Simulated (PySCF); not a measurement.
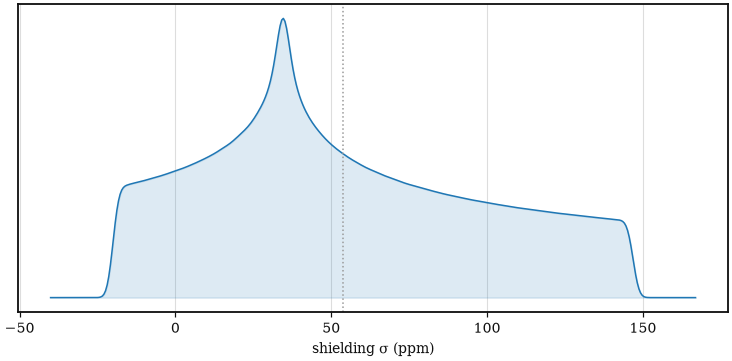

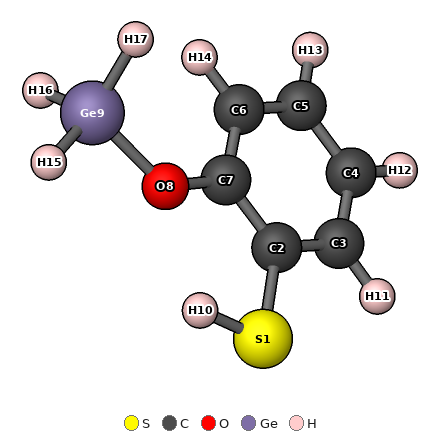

Static powder pattern (¹³C) from GIAO shielding tensors of C₆H₈GeOS, SMILES Sc1ccccc1[O][GeH3], singlet, PBE0/pcSseg-1 with PySCF, at a GFN2-xTB geometry (no frequency check); absolute shielding, one fixed geometry of the isolated molecule without any motion, no dipolar terms. The dotted line is the isotropic value; skew is 3(σiso − σ22)/span.

Q: The pattern belongs to C2. Give the principal values, span and skew.

A: C2: σ11, σ22, σ33 = −20, 35, 147 ppm, isotropic 54, span 167 ppm, skew 0.35.

Note: the tight-binding geometry is rougher than a DFT one and adds to the error; relativity, spin-orbit coupling included, is left out, which matters for Ge nuclei and their neighbours; one conformer of a flexible molecule.

Cost: the PBE0/pcSseg-1 NMR shielding run behind this (17 atoms in its input) took 52 s (wall time) on one thread (processor not recorded).
